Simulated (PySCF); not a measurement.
**Geometry relaxation, with input and output: CH₅ClSi**

- system: CH₅ClSi, SMILES C[SiH2]Cl
- method: PBE0-D3(BJ)/def2-SVP geometry optimisation, gas phase (PySCF 2.14.0)

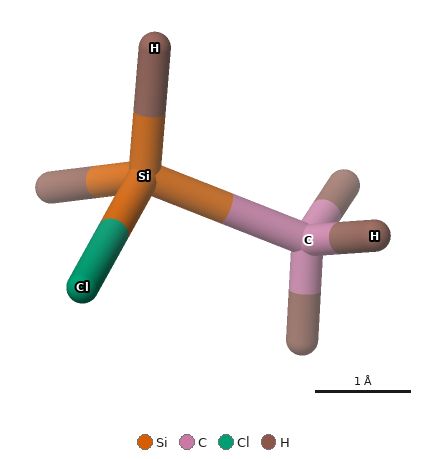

Figure 1. The input geometry (stick view, seen at a tilt).

Input file
```
{"job": {"xc": "PBE0", "basis": "def2-SVP", "d3": "d3bj", "grid": 2, "kind": "geom", "shake": 0.01}, "charge": 0, "multiplicity": 1}
Si     0.885725    -0.221581    -0.027404
C     -1.017950     0.056881     0.019560
Cl     1.752789     1.600828     0.108706
H      1.306261    -0.795681    -1.303254
H      1.309135    -1.021759     1.083040
H     -1.353203     0.702507    -0.795369
H     -1.312886     0.529180     0.952223
H     -1.523796    -0.878927    -0.065402
```

The first line tells a small driver script what to run in PySCF; the rest is the geometry in Å.

Launch command:
```bash
OMP_NUM_THREADS=1 python <driver script> task.json out
```

The program's output
```
step   0  E = -790.26897638  max force = 0.038944
step   1  E = -790.27379611  max force = 0.005788
step   2  E = -790.27400627  max force = 0.002230
step   3  E = -790.27402957  max force = 0.000637
step   4  E = -790.27403067  max force = 0.000197
optimisation converged
```

Trajectory as extended XYZ (Å, eV, eV/Å), 5 frames, from step=0 to step=4
```
8
Properties=species:S:1:pos:R:3:forces:R:3 step=0 energy=-21504.31418
Si    0.8857   -0.2216   -0.0274   -2.0026   0.4190  -0.5357
C    -1.0179    0.0569    0.0196    1.5233   0.4379  -0.1530
Cl    1.7528    1.6008    0.1087    0.5900   1.0072   0.1368
H     1.3063   -0.7957   -1.3033    0.1471  -0.3603  -0.4552
H     1.3091   -1.0218    1.0830    0.3779  -0.7165   0.8741
H    -1.3532    0.7025   -0.7954    0.0559   0.1532  -0.2642
H    -1.3129    0.5292    0.9522   -0.0526   0.1810   0.4761
H    -1.5238   -0.8789   -0.0654   -0.6390  -1.1214  -0.0789
8
Properties=species:S:1:pos:R:3:forces:R:3 step=1 energy=-21504.44533
Si    0.9353   -0.0563   -0.0232    0.1776   0.1608  -0.0480
C    -0.9202    0.1120    0.0210   -0.1261   0.1316   0.0377
Cl    1.8458    1.8237    0.1467   -0.2056  -0.2976  -0.0428
H     1.3941   -0.6731   -1.3022   -0.0059   0.0571  -0.0024
H     1.4285   -0.8834    1.1082    0.0221  -0.0365   0.0876
H    -1.2756    0.7459   -0.8065    0.0175  -0.0054   0.0140
H    -1.2446    0.5736    0.9676    0.0218  -0.0069  -0.0394
H    -1.4150   -0.8698   -0.0648    0.0987  -0.0030  -0.0067
8
Properties=species:S:1:pos:R:3:forces:R:3 step=2 energy=-21504.45105
Si    0.9354   -0.0636   -0.0222    0.1028   0.0974   0.0087
C    -0.9188    0.1174    0.0213   -0.0555   0.0401   0.0133
Cl    1.8227    1.8150    0.1439   -0.0702  -0.1147  -0.0130
H     1.3952   -0.6679   -1.3053   -0.0057   0.0085  -0.0037
H     1.4304   -0.8898    1.1155   -0.0102  -0.0068   0.0050
H    -1.2707    0.7513   -0.8068    0.0158  -0.0078  -0.0016
H    -1.2425    0.5782    0.9671    0.0105  -0.0062  -0.0057
H    -1.4035   -0.8680   -0.0667    0.0125  -0.0106  -0.0030
8
Properties=species:S:1:pos:R:3:forces:R:3 step=3 energy=-21504.45168
Si    0.9370   -0.0645   -0.0211    0.0164   0.0327   0.0082
C    -0.9184    0.1191    0.0213   -0.0055  -0.0075   0.0015
Cl    1.8144    1.8117    0.1451   -0.0057  -0.0172   0.0012
H     1.3956   -0.6650   -1.3063   -0.0010  -0.0031  -0.0010
H     1.4282   -0.8928    1.1172   -0.0041  -0.0034  -0.0063
H    -1.2665    0.7527   -0.8081    0.0034  -0.0013  -0.0047
H    -1.2417    0.5791    0.9671    0.0013  -0.0009   0.0018
H    -1.4001   -0.8677   -0.0683   -0.0048   0.0006  -0.0007
8
Properties=species:S:1:pos:R:3:forces:R:3 step=4 energy=-21504.45171
Si    0.9374   -0.0636   -0.0205    0.0001   0.0101   0.0027
C    -0.9185    0.1190    0.0208    0.0016  -0.0054  -0.0001
Cl    1.8145    1.8114    0.1477    0.0004  -0.0032   0.0028
H     1.3959   -0.6637   -1.3059    0.0006  -0.0007  -0.0003
H     1.4270   -0.8940    1.1169   -0.0006  -0.0027  -0.0028
H    -1.2654    0.7526   -0.8092    0.0003   0.0000  -0.0017
H    -1.2423    0.5787    0.9666   -0.0008   0.0006   0.0000
H    -1.4003   -0.8677   -0.0694   -0.0016   0.0013  -0.0005
```

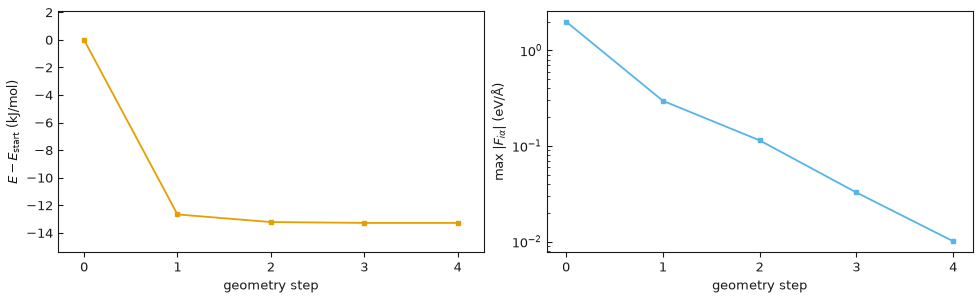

Figure 2. Progress of the relaxation, step by step (steps are counted from 0).

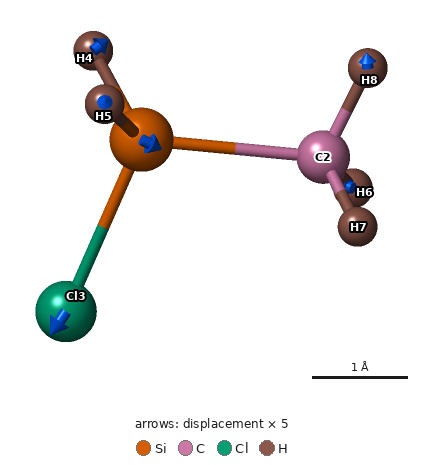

Figure 3. The starting structure with the displacements as blue arrows, magnified 5 times (ball-and-stick view, seen at a tilt). The two geometries are laid on each other by the best rigid fit. The energy falls by 13.3 kJ/mol in 4 geometry steps. Largest force component: 2 eV/Å at the start, 0.01 eV/Å at the end. The largest move after the best rigid fit is that of Cl3, 0.061 Å. Largest moves by element: Cl 0.061 Å, Si 0.051 Å, H 0.043 Å, C 0.014 Å. Among the contacts that change: Si1–C2 1.925 → 1.865 Å, Si1–H5 1.433 → 1.491 Å, Si1–Cl3 2.023 → 2.077 Å, C2–H8 1.067 → 1.102 Å. Among the angles that change: H4–Si1–H5 111.9° → 109.4°, C2–Si1–Cl3 107.0° → 109.3°. (Atoms are counted from 1 in the order of the input.)

Key numbers

- outcome: converged
- total energy: −790.274031 hartree
- dipole moment: 1.93 D
- point group: Cs
- hardware: 1 CPU thread, shared host
- wall time: 9.8 s
- peak memory: 0.38 GiB

Hardware used: one thread of Arm Neoverse V2. The machine was shared with other jobs.
